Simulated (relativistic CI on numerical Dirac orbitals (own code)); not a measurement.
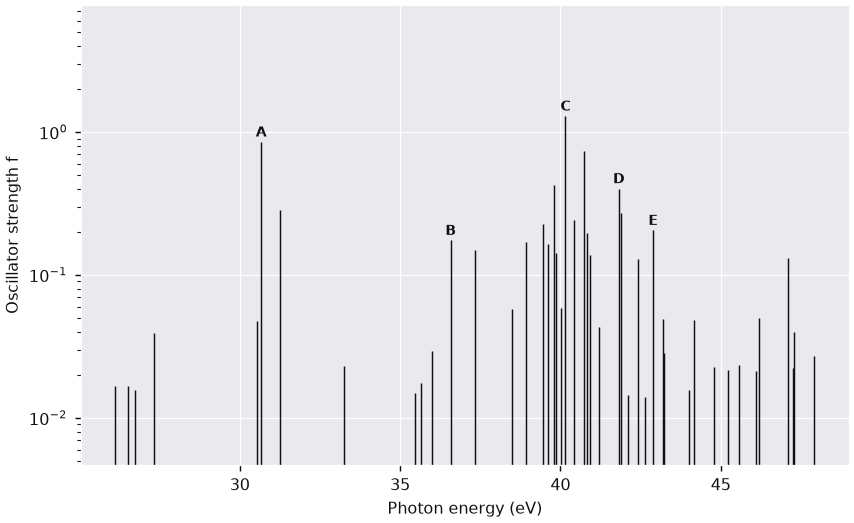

Computed spectrum: absorption lines from the lowest level (oscillator strengths f) of an atom or ion with 84 electrons. Level of the calculation: Dirac CI, KLI exchange-only orbitals, Breit term, model QED, unscaled Slater integrals.

Levels without a good LS label are named by their open jj subshells in square brackets.

> Identify the ion and assign the lettered lines.

Pa⁷⁺ (protactinium, Z = 91). A: 6s² 6p³ 6d [6p₃/₂ 6d₅/₂] J = 3 ← 6s² 6p⁴ [(6p₃/₂)²] J = 2, 30.67 eV, f = 0.85; B: 6s² 6p³ 7s [6p₃/₂ 7s] J = 2 ← 6s² 6p⁴ [(6p₃/₂)²] J = 2, 36.58 eV, f = 0.17; C: 6s² 6p³ 6d J = 3 (odd, mixed, level 79) ← 6s² 6p⁴ [(6p₃/₂)²] J = 2, 40.16 eV, f = 1.3; D: 6s² 6p³ 6d J = 2 (odd, mixed, level 91) ← 6s² 6p⁴ [(6p₃/₂)²] J = 2, 41.83 eV, f = 0.40; E: 6s² 6p³ 6d J = 1 (odd, mixed, level 98) ← 6s² 6p⁴ [(6p₃/₂)²] J = 2, 42.90 eV, f = 0.21.

Caveat: configurations can be misplaced by up to about 7 % of their energy; low levels that differ in the count of f electrons can be misplaced by several ten thousand cm⁻¹; only a limited list of configurations is included, so lower levels can be missing; only lines among the lowest 200 of 2851 levels are drawn, so those from 6s 6p⁴ 5f, 6s² 6p² 5f 6d and 6s² 6p² 5f 7s are incomplete.

The run behind this took 5.5 s of wall time on one thread of AMD EPYC 7R43 (Zen 3). The host was shared, so the time is rough.
